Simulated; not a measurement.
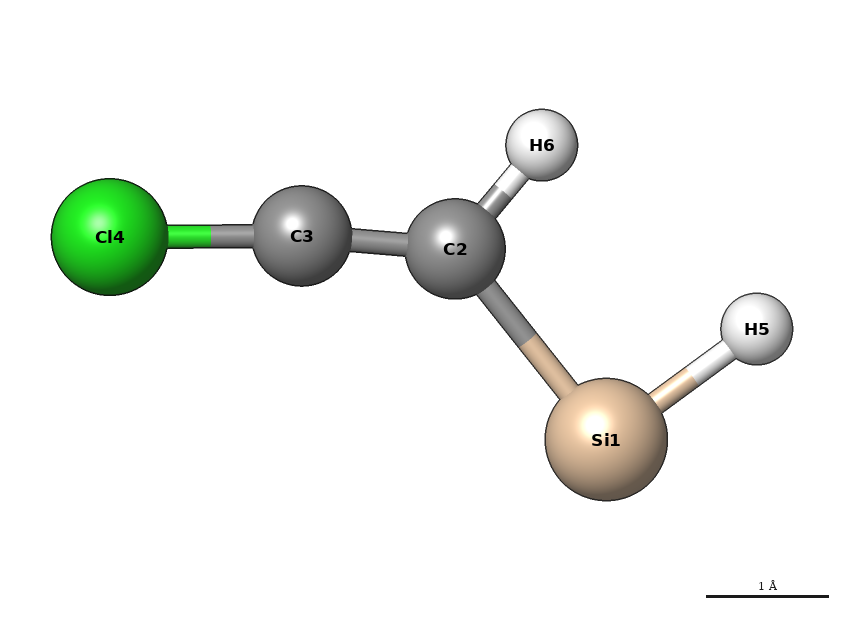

The view is orthographic, and the bar gives the scale. The species has charge +1 and is a spin singlet. Computed geometry: PBE-D4/def2-SVP optimisation. No frequency run is at hand to confirm it as a minimum.

Reconstruct the coordinates (Å) as seen: x to the right, y up, z towards the viewer, origin at the mean of the atomic positions.

```xyz
6
C2H2ClSi
Si   1.19  -1.37  -0.20
C   -0.06   0.19   0.02
C   -1.32   0.30   0.16
Cl  -2.89   0.29   0.34
H    2.42  -0.46  -0.30
H    0.66   1.05  -0.03
```

The calculation behind this (6 atoms in its input) took 12 s on 2 threads of Arm Neoverse V1. The host was shared, and the program was a development build.
